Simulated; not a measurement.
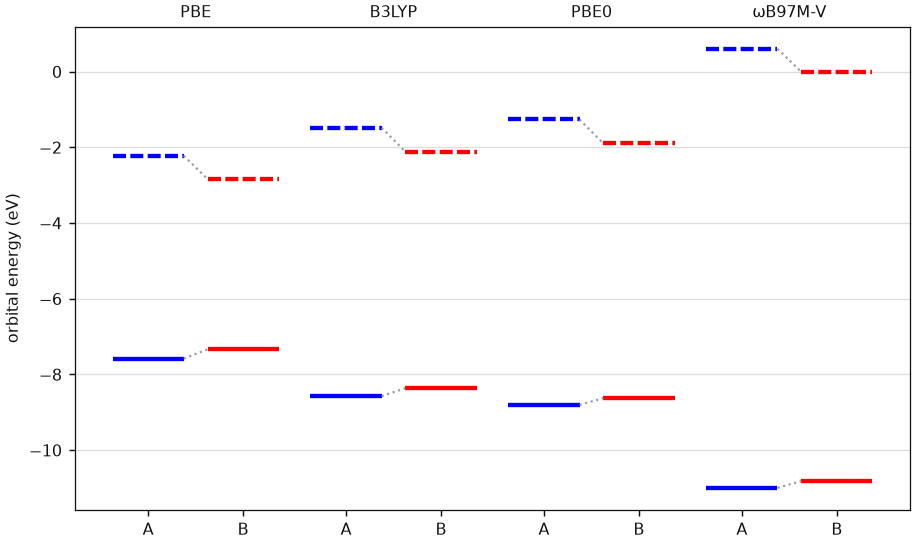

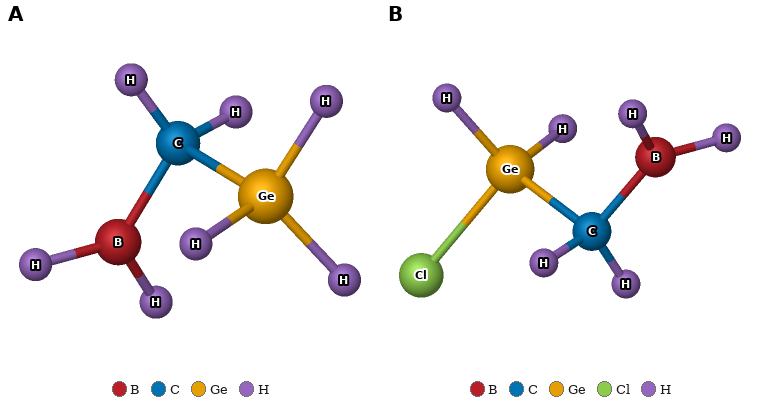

One change: A, CH₇BGe (SMILES B[CH2][GeH3]), becomes B, CH₆BClGe (SMILES B[CH2][GeH2][Cl]). H on Ge is replaced by Cl. HOMO (solid) and LUMO (dashed) computed in def2-TZVPP at PBE0-D4/def2-TZVP geometries, both minima by their frequencies, gas phase. Empty levels above zero depend strongly on the basis.

What does the change do to HOMO and LUMO?

PBE: the HOMO rises by 0.24 eV, the LUMO falls by 0.61 eV, and the separation goes from 5.36 to 4.50 eV. B3LYP: the HOMO rises by 0.21 eV, the LUMO falls by 0.63 eV, and the separation goes from 7.09 to 6.25 eV. PBE0: the HOMO rises by 0.18 eV, the LUMO falls by 0.63 eV, and the separation goes from 7.54 to 6.73 eV. ωB97M-V: the HOMO rises by 0.18 eV, the LUMO falls by 0.61 eV, and the separation goes from 11.60 to 10.81 eV.

Do the functionals agree on the effect?

They agree on the direction for both levels; the HOMO shift lies between 0.18 and 0.24 eV and the LUMO shift between −0.63 and −0.61 eV, while the separations themselves differ by up to 6.3 eV between functionals.

Caveats: one conformer of each flexible molecule.
